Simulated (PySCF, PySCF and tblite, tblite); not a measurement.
# C₆H₇FOS: a path driven as ring inversion, and NMR exchange, part 2 of 4

PySCF and tblite. Atoms count from 0.

## 12. Shieldings, start: PBE/pcSseg-1 in chloroform

What the job is given:

```
{"job": {"kind": "nmr", "xc": "PBE", "basis": "pcSseg-1", "solvent": "chloroform", "pop": false}, "charge": 0, "multiplicity": 1}
F      2.553079    -1.597550     0.498590
C      1.702478    -0.702621    -0.067025
C      1.838671     0.570242     0.306793
O      1.200946     1.678520    -0.108613
C     -0.039991     1.693492    -0.688884
C     -1.120312     0.995582    -0.362501
C     -1.169153    -0.129394     0.623776
C     -0.927404    -1.463586    -0.081902
S      0.537555    -1.406939    -1.187551
H      2.633893     0.817773     1.002181
H     -0.089854     2.489505    -1.420015
H     -2.024786     1.194082    -0.915491
H     -0.421034     0.016526     1.405699
H     -2.150563    -0.165547     1.100473
H     -1.751145    -1.709032    -0.749744
H     -0.779978    -2.272110     0.632803
```

Output:

```text
coarse grid: 14656 points
cycle   1  E = -805.1475279520  dE =  1.262e+00  |g| = 7.015e-01  |ddm| = 3.891e+00
cycle   2  E = -804.9268522341  dE =  2.207e-01  |g| = 1.261e+00  |ddm| = 1.618e+00
cycle   3  E = -805.2301785433  dE = -3.033e-01  |g| = 2.520e-01  |ddm| = 1.222e+00
cycle   4  E = -805.2427473199  dE = -1.257e-02  |g| = 1.127e-01  |ddm| = 3.125e-01
cycle   5  E = -805.2453166753  dE = -2.569e-03  |g| = 3.926e-02  |ddm| = 1.310e-01
cycle   6  E = -805.2456675275  dE = -3.509e-04  |g| = 1.484e-02  |ddm| = 4.910e-02
cycle   7  E = -805.2457177496  dE = -5.022e-05  |g| = 5.389e-03  |ddm| = 1.744e-02
cycle   8  E = -805.2457240262  dE = -6.277e-06  |g| = 1.564e-03  |ddm| = 5.281e-03
final grid: 139416 points
cycle   9  E = -805.3469047265  dE = -3.691e-05  |g| = 2.344e-02  |ddm| = 5.622e-02
cycle  10  E = -805.3464968879  dE =  4.078e-04  |g| = 5.070e-02  |ddm| = 5.431e-02
cycle  11  E = -805.3470002196  dE = -5.033e-04  |g| = 8.172e-03  |ddm| = 4.221e-02
cycle  12  E = -805.3470171937  dE = -1.697e-05  |g| = 1.615e-03  |ddm| = 8.648e-03
cycle  13  E = -805.3470177175  dE = -5.237e-07  |g| = 4.924e-04  |ddm| = 1.746e-03
cycle  14  E = -805.3470177660  dE = -4.849e-08  |g| = 1.488e-04  |ddm| = 5.732e-04
cycle  15  E = -805.3470177704  dE = -4.396e-09  |g| = 6.697e-05  |ddm| = 1.808e-04
cycle  16  E = -805.3470177715  dE = -1.136e-09  |g| = 1.268e-05  |ddm| = 7.413e-05
cycle  17  E = -805.3470177715  dE = -2.410e-11  |g| = 6.112e-06  |ddm| = 1.653e-05
converged SCF energy = -805.3470177715

GIAO shielding tensors (ppm)
atom      isotropic    diamagn.    paramagn.     s11        s22        s33       span
  0 F      292.454     474.346    -181.892    240.004    279.076    358.281    118.278
  1 C       35.654     257.031    -221.377     -5.456     46.324     66.095     71.551
  2 C       36.385     250.973    -214.588    -51.396     60.691     99.861    151.257
  3 O      166.521     394.842    -228.322     88.651    168.131    242.780    154.129
  4 C       33.541     249.537    -215.996    -66.871     71.853     95.642    162.514
  5 C       71.243     257.344    -186.101     -9.637     76.136    147.230    156.867
  6 C      155.271     248.739     -93.468    128.254    162.732    174.827     46.573
  7 C      162.378     249.164     -86.786    150.720    160.262    176.151     25.431
  8 S      469.814    1056.835    -587.021    336.031    393.686    679.723    343.692
  9 H       23.935      28.656      -4.720     21.315     23.897     26.594      5.279
 10 H       24.857      28.925      -4.067     21.840     25.132     27.601      5.762
 11 H       27.092      31.474      -4.383     24.097     27.046     30.132      6.035
 12 H       28.612      31.846      -3.234     25.292     27.838     32.707      7.415
 13 H       28.891      29.302      -0.412     23.542     26.605     36.525     12.984
 14 H       30.037      30.020       0.017     25.287     26.859     37.966     12.679
 15 H       28.914      29.667      -0.753     23.140     27.329     36.273     13.134
```

It took 26 s on 1 thread of Arm Neoverse V1, shared host; peak memory 0.78 GiB.

In short: HOMO -5.14 eV, LUMO -1.32 eV; dipole 3.13 D.

## 13. Shieldings, saddle of leg 3: PBE/pcSseg-1 in chloroform

What the job is given:

```
{"job": {"kind": "nmr", "xc": "PBE", "basis": "pcSseg-1", "solvent": "chloroform", "pop": false}, "charge": 0, "multiplicity": 1}
F      2.193259    -1.852644    -1.359968
C      1.624882    -1.059826    -0.427109
C      1.780537     0.254581    -0.571859
O      1.441209     1.226395     0.324606
C      0.186751     1.764662     0.354580
C     -0.980011     1.214678     0.044308
C     -1.243420    -0.218177    -0.323292
C     -0.902899    -1.149276     0.842012
S      0.748147    -1.971660     0.789042
H      2.313862     0.615497    -1.447432
H      0.241903     2.783326     0.716583
H     -1.850089     1.842394     0.156139
H     -2.307141    -0.328863    -0.538995
H     -0.700946    -0.514345    -1.223575
H     -1.589558    -1.994555     0.875971
H     -0.956487    -0.612189     1.788988
```

Output:

```text
coarse grid: 14656 points
cycle   1  E = -805.1390623905  dE =  1.250e+00  |g| = 7.090e-01  |ddm| = 3.898e+00
cycle   2  E = -804.9307058605  dE =  2.084e-01  |g| = 1.245e+00  |ddm| = 1.765e+00
cycle   3  E = -805.2257862659  dE = -2.951e-01  |g| = 2.362e-01  |ddm| = 1.325e+00
cycle   4  E = -805.2363667216  dE = -1.058e-02  |g| = 1.148e-01  |ddm| = 2.991e-01
cycle   5  E = -805.2392918072  dE = -2.925e-03  |g| = 3.414e-02  |ddm| = 1.242e-01
cycle   6  E = -805.2395650647  dE = -2.733e-04  |g| = 1.205e-02  |ddm| = 4.297e-02
cycle   7  E = -805.2395972952  dE = -3.223e-05  |g| = 4.412e-03  |ddm| = 1.415e-02
cycle   8  E = -805.2396013351  dE = -4.040e-06  |g| = 1.442e-03  |ddm| = 4.373e-03
final grid: 139416 points
cycle   9  E = -805.3404228560  dE = -3.194e-05  |g| = 2.304e-02  |ddm| = 6.002e-02
cycle  10  E = -805.3400607087  dE =  3.621e-04  |g| = 4.814e-02  |ddm| = 5.509e-02
cycle  11  E = -805.3405231555  dE = -4.624e-04  |g| = 6.169e-03  |ddm| = 4.097e-02
cycle  12  E = -805.3405324985  dE = -9.343e-06  |g| = 1.439e-03  |ddm| = 6.745e-03
cycle  13  E = -805.3405329378  dE = -4.393e-07  |g| = 5.337e-04  |ddm| = 1.687e-03
cycle  14  E = -805.3405329981  dE = -6.033e-08  |g| = 1.565e-04  |ddm| = 5.667e-04
cycle  15  E = -805.3405330035  dE = -5.391e-09  |g| = 5.548e-05  |ddm| = 1.756e-04
cycle  16  E = -805.3405330042  dE = -7.446e-10  |g| = 1.271e-05  |ddm| = 6.315e-05
converged SCF energy = -805.3405330042

GIAO shielding tensors (ppm)
atom      isotropic    diamagn.    paramagn.     s11        s22        s33       span
  0 F      267.675     473.356    -205.681    209.637    290.873    302.513     92.876
  1 C       15.120     257.280    -242.160    -54.395     42.180     57.576    111.972
  2 C       45.978     253.042    -207.063    -40.770     77.654    101.051    141.820
  3 O      166.116     396.676    -230.560     61.790    177.948    258.610    196.820
  4 C       31.034     248.341    -217.307    -57.616     58.049     92.670    150.286
  5 C       68.285     257.480    -189.194    -35.646     91.451    149.050    184.696
  6 C      157.123     248.402     -91.279    141.840    157.716    171.814     29.974
  7 C      142.396     249.812    -107.416    121.968    149.132    156.087     34.119
  8 S      466.510    1055.714    -589.204    314.603    474.586    610.342    295.738
  9 H       24.259      29.124      -4.865     21.521     24.491     26.764      5.243
 10 H       25.167      28.775      -3.608     21.395     26.561     27.544      6.149
 11 H       26.368      31.162      -4.794     23.852     26.270     28.980      5.129
 12 H       29.064      29.697      -0.633     23.525     27.764     35.902     12.376
 13 H       28.749      31.399      -2.650     25.561     28.625     32.060      6.499
 14 H       28.144      29.409      -1.265     21.994     27.655     34.782     12.787
 15 H       28.740      30.693      -1.953     24.349     27.324     34.547     10.198
```

Wall time 32 s (1 thread of Arm Neoverse V1, shared host); peak memory 0.78 GiB.

Key values: HOMO -5.50 eV, LUMO -1.31 eV; dipole 3.46 D.

Orbitals, density, ELF and potential are computed afterwards from the orbital file.

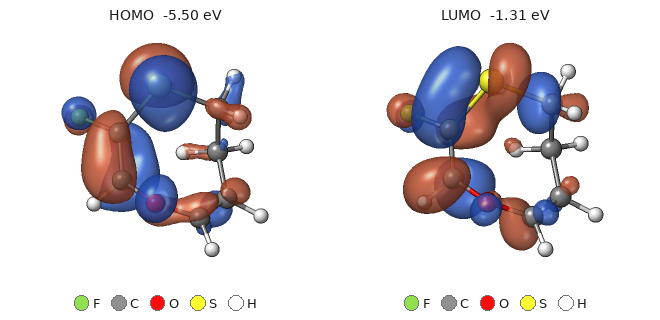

Frontier orbitals at PBE/pcSseg-1; each surface holds 70 % of the orbital's density, blue and red mark the sign.

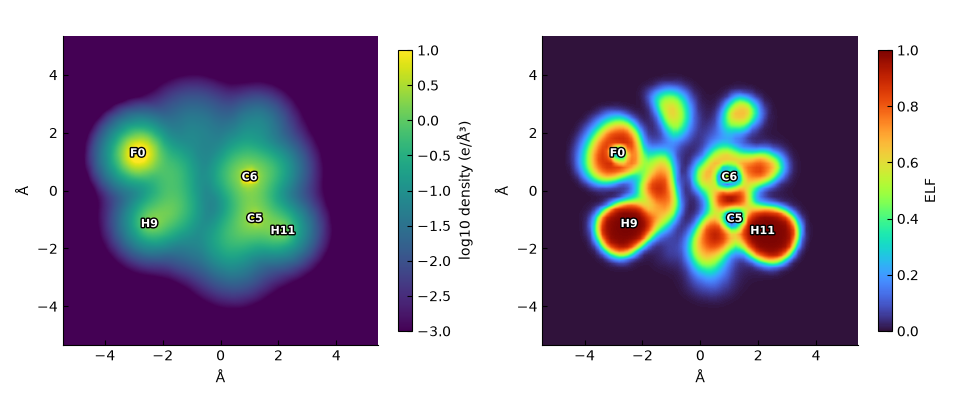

Density (left) and ELF (right) in a plane through or near 5 of the atoms.

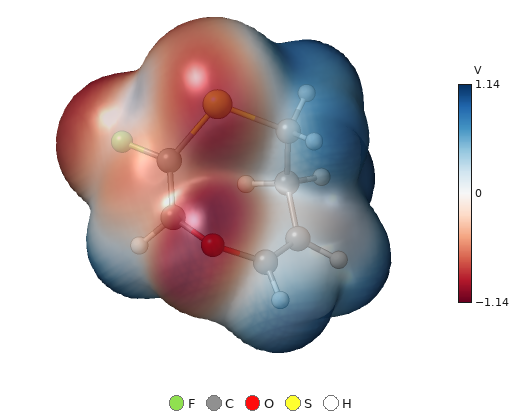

Electrostatic potential on the surface of density 0.002 e/bohr³; red is low, blue high. It runs from -1.02 V near O3 to 1.14 V near H12.

## 14. Single-point energy, saddle of leg 1: PBE/pcSseg-1 in chloroform

What the job is given:

```
{"job": {"kind": "sp", "xc": "PBE", "basis": "pcSseg-1", "solvent": "chloroform", "pop": false}, "charge": 0, "multiplicity": 1}
F      2.885171    -1.493895    -0.589506
C      1.788178    -0.717568    -0.426369
C      1.923022     0.388354     0.306148
O      0.992021     1.335127     0.567257
C      0.039597     1.609995    -0.401590
C     -1.160512     1.057609    -0.452225
C     -1.609669    -0.057100     0.443863
C     -0.785885    -1.348852     0.268822
S      0.338158    -1.375215    -1.183881
H      2.863353     0.579797     0.808830
H      0.348326     2.380146    -1.099320
H     -1.843928     1.391162    -1.216359
H     -1.519032     0.265906     1.483605
H     -2.659155    -0.268822     0.243741
H     -1.442089    -2.202967     0.111660
H     -0.157556    -1.543676     1.135325
```

Output:

```text
coarse grid: 14656 points
cycle   1  E = -805.1380473770  dE =  1.245e+00  |g| = 7.103e-01  |ddm| = 3.904e+00
cycle   2  E = -804.8889952174  dE =  2.491e-01  |g| = 1.321e+00  |ddm| = 1.771e+00
cycle   3  E = -805.2198472660  dE = -3.309e-01  |g| = 2.772e-01  |ddm| = 1.378e+00
cycle   4  E = -805.2351419875  dE = -1.529e-02  |g| = 1.157e-01  |ddm| = 3.424e-01
cycle   5  E = -805.2377415961  dE = -2.600e-03  |g| = 4.269e-02  |ddm| = 1.377e-01
cycle   6  E = -805.2381660428  dE = -4.244e-04  |g| = 1.587e-02  |ddm| = 5.372e-02
cycle   7  E = -805.2382257130  dE = -5.967e-05  |g| = 5.286e-03  |ddm| = 1.847e-02
cycle   8  E = -805.2382317247  dE = -6.012e-06  |g| = 1.635e-03  |ddm| = 5.235e-03
final grid: 139416 points
cycle   9  E = -805.3390920253  dE = -8.663e-06  |g| = 2.299e-02  |ddm| = 4.691e-02
cycle  10  E = -805.3387645814  dE =  3.274e-04  |g| = 4.679e-02  |ddm| = 5.447e-02
cycle  11  E = -805.3391900416  dE = -4.255e-04  |g| = 6.255e-03  |ddm| = 3.997e-02
cycle  12  E = -805.3391997146  dE = -9.673e-06  |g| = 1.464e-03  |ddm| = 7.108e-03
cycle  13  E = -805.3392001914  dE = -4.768e-07  |g| = 4.337e-04  |ddm| = 1.637e-03
cycle  14  E = -805.3392002320  dE = -4.061e-08  |g| = 9.478e-05  |ddm| = 4.801e-04
cycle  15  E = -805.3392002336  dE = -1.586e-09  |g| = 4.662e-05  |ddm| = 1.259e-04
cycle  16  E = -805.3392002341  dE = -5.120e-10  |g| = 1.158e-05  |ddm| = 4.996e-05
converged SCF energy = -805.3392002341
```

It took 13 s on 1 thread of Arm Neoverse V1, shared host; peak memory 0.72 GiB.

In short: HOMO -5.17 eV, LUMO -1.02 eV; dipole 2.82 D.

Single-point energy, minimum 1: PBE/pcSseg-1 in chloroform:

What the job is given:

```
{"job": {"kind": "sp", "xc": "PBE", "basis": "pcSseg-1", "solvent": "chloroform", "pop": false}, "charge": 0, "multiplicity": 1}
F      2.871986    -1.475537    -0.991234
C      1.789554    -0.811384    -0.539394
C      1.986401     0.290284     0.186072
O      1.001241     1.095199     0.684786
C      0.075717     1.576001    -0.228317
C     -1.151968     1.111872    -0.390540
C     -1.744072    -0.103013     0.257334
C     -0.737237    -1.221104     0.501219
S      0.273877    -1.580932    -0.991208
H      2.991396     0.573440     0.474245
H      0.431629     2.431736    -0.793576
H     -1.796357     1.642786    -1.074559
H     -2.194142     0.172591     1.216318
H     -2.541760    -0.477357    -0.387298
H     -1.255658    -2.152360     0.727127
H     -0.049505    -0.989747     1.309765
```

Output:

```text
coarse grid: 14656 points
cycle   1  E = -805.1407548670  dE =  1.249e+00  |g| = 7.179e-01  |ddm| = 3.900e+00
cycle   2  E = -804.8865289148  dE =  2.542e-01  |g| = 1.329e+00  |ddm| = 1.875e+00
cycle   3  E = -805.2262155992  dE = -3.397e-01  |g| = 2.680e-01  |ddm| = 1.472e+00
cycle   4  E = -805.2406718293  dE = -1.446e-02  |g| = 1.113e-01  |ddm| = 3.311e-01
cycle   5  E = -805.2430884348  dE = -2.417e-03  |g| = 4.138e-02  |ddm| = 1.286e-01
cycle   6  E = -805.2434899286  dE = -4.015e-04  |g| = 1.480e-02  |ddm| = 5.094e-02
cycle   7  E = -805.2435433870  dE = -5.346e-05  |g| = 4.500e-03  |ddm| = 1.767e-02
cycle   8  E = -805.2435475650  dE = -4.178e-06  |g| = 1.580e-03  |ddm| = 4.529e-03
final grid: 139416 points
cycle   9  E = -805.3442703040  dE = -6.142e-06  |g| = 2.278e-02  |ddm| = 4.471e-02
cycle  10  E = -805.3439578353  dE =  3.125e-04  |g| = 4.566e-02  |ddm| = 5.340e-02
cycle  11  E = -805.3443712012  dE = -4.134e-04  |g| = 5.206e-03  |ddm| = 3.839e-02
cycle  12  E = -805.3443776357  dE = -6.434e-06  |g| = 1.345e-03  |ddm| = 5.991e-03
cycle  13  E = -805.3443780572  dE = -4.215e-07  |g| = 4.228e-04  |ddm| = 1.569e-03
cycle  14  E = -805.3443780966  dE = -3.947e-08  |g| = 9.835e-05  |ddm| = 4.557e-04
cycle  15  E = -805.3443780984  dE = -1.733e-09  |g| = 4.726e-05  |ddm| = 1.226e-04
cycle  16  E = -805.3443780989  dE = -5.364e-10  |g| = 1.067e-05  |ddm| = 5.031e-05
converged SCF energy = -805.3443780989
```

Run time: 13 s. Hardware: 1 thread of Arm Neoverse V1, shared host; peak memory 0.72 GiB.

This run: HOMO -5.20 eV, LUMO -0.91 eV; dipole 2.79 D.

## 15. Single-point energy, saddle of leg 2: PBE/pcSseg-1 in chloroform

What the job is given:

```
{"job": {"kind": "sp", "xc": "PBE", "basis": "pcSseg-1", "solvent": "chloroform", "pop": false}, "charge": 0, "multiplicity": 1}
F      2.585466    -1.572654    -1.388797
C      1.710379    -1.015833    -0.530499
C      1.917231     0.248668    -0.169308
O      1.150434     0.931919     0.743006
C      0.125800     1.679386     0.178250
C     -1.045220     1.195504    -0.201777
C     -1.550754    -0.213197    -0.124479
C     -0.780039    -1.159305     0.794200
S      0.478409    -2.171337    -0.060108
H      2.740826     0.796925    -0.617439
H      0.355583     2.735765     0.085245
H     -1.754931     1.897537    -0.615769
H     -2.585210    -0.163245     0.228740
H     -1.587197    -0.634139    -1.134991
H     -1.452494    -1.919633     1.192422
H     -0.308284    -0.636361     1.621302
```

Output:

```text
coarse grid: 14656 points
cycle   1  E = -805.1379184970  dE =  1.248e+00  |g| = 7.205e-01  |ddm| = 3.907e+00
cycle   2  E = -804.9044920942  dE =  2.334e-01  |g| = 1.290e+00  |ddm| = 1.917e+00
cycle   3  E = -805.2271688646  dE = -3.227e-01  |g| = 2.417e-01  |ddm| = 1.489e+00
cycle   4  E = -805.2388670635  dE = -1.170e-02  |g| = 1.064e-01  |ddm| = 3.032e-01
cycle   5  E = -805.2412273727  dE = -2.360e-03  |g| = 3.552e-02  |ddm| = 1.130e-01
cycle   6  E = -805.2415202178  dE = -2.928e-04  |g| = 1.255e-02  |ddm| = 4.131e-02
cycle   7  E = -805.2415577120  dE = -3.749e-05  |g| = 3.911e-03  |ddm| = 1.400e-02
cycle   8  E = -805.2415608689  dE = -3.157e-06  |g| = 1.351e-03  |ddm| = 3.872e-03
final grid: 139416 points
cycle   9  E = -805.3417831314  dE = -1.180e-05  |g| = 2.184e-02  |ddm| = 4.500e-02
cycle  10  E = -805.3415000576  dE =  2.831e-04  |g| = 4.320e-02  |ddm| = 5.149e-02
cycle  11  E = -805.3418798020  dE = -3.797e-04  |g| = 3.888e-03  |ddm| = 3.626e-02
cycle  12  E = -805.3418831990  dE = -3.397e-06  |g| = 9.455e-04  |ddm| = 4.017e-03
cycle  13  E = -805.3418833887  dE = -1.897e-07  |g| = 4.291e-04  |ddm| = 1.159e-03
cycle  14  E = -805.3418834324  dE = -4.374e-08  |g| = 1.066e-04  |ddm| = 4.257e-04
cycle  15  E = -805.3418834346  dE = -2.238e-09  |g| = 4.475e-05  |ddm| = 1.280e-04
cycle  16  E = -805.3418834351  dE = -4.923e-10  |g| = 1.042e-05  |ddm| = 5.263e-05
converged SCF energy = -805.3418834351
```

Run time: 14 s. Hardware: 1 thread of Arm Neoverse V1, shared host; peak memory 0.72 GiB.

In short: HOMO -5.25 eV, LUMO -0.87 eV; dipole 3.48 D.

Single-point energy, minimum 2: PBE/pcSseg-1 in chloroform:

What the job is given:

```
{"job": {"kind": "sp", "xc": "PBE", "basis": "pcSseg-1", "solvent": "chloroform", "pop": false}, "charge": 0, "multiplicity": 1}
F      2.307737    -1.696374    -1.492954
C      1.611359    -1.086177    -0.514889
C      1.763618     0.229127    -0.370073
O      1.241974     0.972600     0.656402
C      0.122518     1.722228     0.350203
C     -1.025888     1.228404    -0.091233
C     -1.327351    -0.228073    -0.295946
C     -0.793537    -1.101398     0.847638
S      0.590378    -2.199291     0.372929
H      2.367563     0.770746    -1.092738
H      0.254921     2.777545     0.553887
H     -1.828322     1.921182    -0.289326
H     -2.409532    -0.349622    -0.359182
H     -0.913103    -0.569825    -1.249695
H     -1.551852    -1.804395     1.190329
H     -0.470913    -0.497083     1.693399
```

Output:

```text
coarse grid: 14656 points
cycle   1  E = -805.1390341760  dE =  1.251e+00  |g| = 7.131e-01  |ddm| = 3.894e+00
cycle   2  E = -804.9111483718  dE =  2.279e-01  |g| = 1.278e+00  |ddm| = 1.787e+00
cycle   3  E = -805.2263184778  dE = -3.152e-01  |g| = 2.423e-01  |ddm| = 1.370e+00
cycle   4  E = -805.2377403366  dE = -1.142e-02  |g| = 1.107e-01  |ddm| = 3.046e-01
cycle   5  E = -805.2403448874  dE = -2.605e-03  |g| = 3.500e-02  |ddm| = 1.191e-01
cycle   6  E = -805.2406316797  dE = -2.868e-04  |g| = 1.254e-02  |ddm| = 4.204e-02
cycle   7  E = -805.2406684371  dE = -3.676e-05  |g| = 4.147e-03  |ddm| = 1.399e-02
cycle   8  E = -805.2406719942  dE = -3.557e-06  |g| = 1.412e-03  |ddm| = 4.113e-03
final grid: 139416 points
cycle   9  E = -805.3423385722  dE = -2.195e-05  |g| = 2.268e-02  |ddm| = 5.058e-02
cycle  10  E = -805.3420138887  dE =  3.247e-04  |g| = 4.607e-02  |ddm| = 5.371e-02
cycle  11  E = -805.3424398105  dE = -4.259e-04  |g| = 4.650e-03  |ddm| = 3.889e-02
cycle  12  E = -805.3424447688  dE = -4.958e-06  |g| = 1.319e-03  |ddm| = 5.067e-03
cycle  13  E = -805.3424451661  dE = -3.973e-07  |g| = 4.785e-04  |ddm| = 1.551e-03
cycle  14  E = -805.3424452181  dE = -5.195e-08  |g| = 1.341e-04  |ddm| = 5.004e-04
cycle  15  E = -805.3424452217  dE = -3.604e-09  |g| = 5.503e-05  |ddm| = 1.555e-04
cycle  16  E = -805.3424452224  dE = -7.401e-10  |g| = 1.088e-05  |ddm| = 6.162e-05
converged SCF energy = -805.3424452224
```

It took 14 s on 1 thread of Arm Neoverse V1, shared host; peak memory 0.72 GiB.

This run: HOMO -5.36 eV, LUMO -0.90 eV; dipole 3.57 D.

(Continued in part 3 of 4.)
